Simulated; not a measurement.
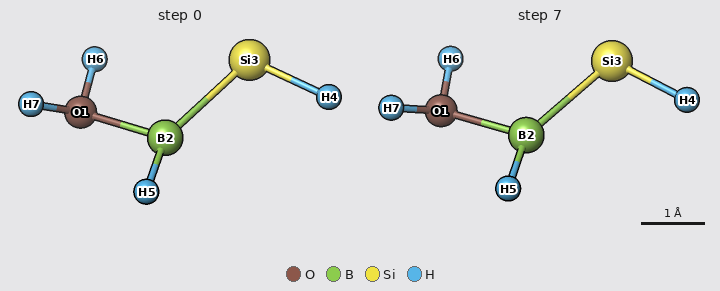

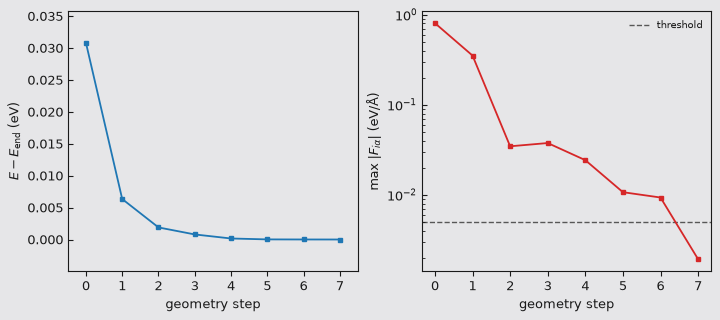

First and last geometry of a relaxation of BSiH₄O (multiplicity 2), with the history of the run. The picture is a ball-and-stick view, seen from a free direction.

All numbers below come from UKS PBE0-D4/def2-TZVP.

Input
```yaml
crystal:
  periodic: [false, false, false]
  atoms:
    - {symbol: O, position_ang: [0.833168, 0.213837, 0.767962]}
    - {symbol: B, position_ang: [0.028744, -0.551387, -0.373688]}
    - {symbol: Si, position_ang: [-1.755903, 0.262697, -0.360400]}
    - {symbol: H, position_ang: [-2.480040, -0.657057, -1.354561]}
    - {symbol: H, position_ang: [0.830088, -1.291997, -0.911655]}
    - {symbol: H, position_ang: [0.226234, 0.961522, 1.047097]}
    - {symbol: H, position_ang: [1.719362, 0.561764, 0.526551]}
basis:
  gaussian: {orbitals: def2-TZVP}
magnetization: {spin_polarized: true, initial_magnetization: 1}
hamiltonian: {xc: pbe0, dispersion: d4}
relax: {f_tol: 0.005, max_steps: 200}
```

Launched with:
```bash
dft run in.yaml --threads 2 --pin off --events-out ev --progress --plain --max-ram 4352MiB
```

What do the curves and the structures tell?

Answer. It converged. H4 moves most after the best rigid fit: 0.069 Å. By element the largest moves are H 0.069 Å, Si 0.047 Å, B 0.046 Å, O 0.029 Å. Some distances before and after: O1–H6 1.003 → 0.978 Å, Si3–H4 1.536 → 1.515 Å, B2–H5 1.217 → 1.196 Å, B2–Si3 1.962 → 1.943 Å. Among the angles between lasting bonds that change: B2–O1–H6 104.6° → 107.6°, O1–B2–Si3 104.8° → 107.0°, B2–Si3–H4 100.1° → 98.1°. The energy falls by 0.031 eV in 7 geometry steps. The largest force component goes from 0.81 to 0.0019 eV/Å. Cost: 33 s on 2 threads of Arm Neoverse V1, on a shared host.
